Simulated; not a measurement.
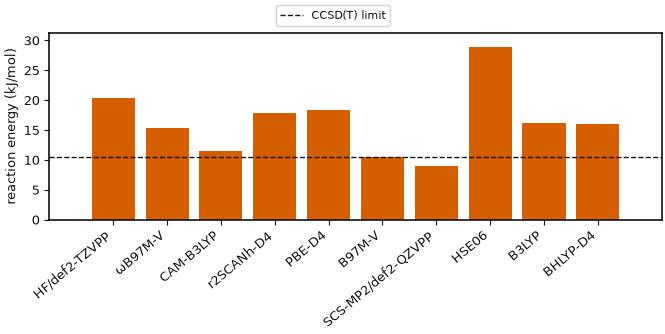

Electronic reaction energy of CH₆InP ([CH3][InH][PH2]) + C₂H₆O (CCO) → C₃H₉InO (CC[O][InH][CH3]) + PH₃ (P) (SMILES in brackets) at several levels (functionals in def2-TZVPP unless a basis is named), isolated molecules at PBE0-D4 triple-zeta geometries, minima by their frequencies, no zero-point or thermal terms. The line is frozen-core CCSD(T) at the basis limit (MP2 extrapolated from triple and quadruple zeta, plus CCSD(T) less MP2 in a smaller set). No dispersion term is added to CAM-B3LYP, HSE06 and B3LYP. The distance of SCS-MP2/def2-QZVPP to the limit includes basis error. Core potentials past Kr.

What range do the values span, the line included?

From 8.9 kJ/mol (SCS-MP2/def2-QZVPP) to 28.9 kJ/mol (HSE06).

Give the values.

```tsv
level	kJ/mol	less CCSD(T) limit
HF/def2-TZVPP	20.4	9.8
ωB97M-V	15.3	4.7
CAM-B3LYP	11.5	0.9
r2SCANh-D4	17.9	7.3
PBE-D4	18.4	7.8
B97M-V	10.6	0.0
SCS-MP2/def2-QZVPP	8.9	−1.6
HSE06	28.9	18.4
B3LYP	16.2	5.6
BHLYP-D4	16.0	5.5
CCSD(T) limit	10.6	0.0
```

Known limits of this run: outer-core shells are correlated without core-valence functions, which makes the correlated values less sure; spin-orbit coupling is left out, and with In it can shift these values; one conformer of each flexible molecule.
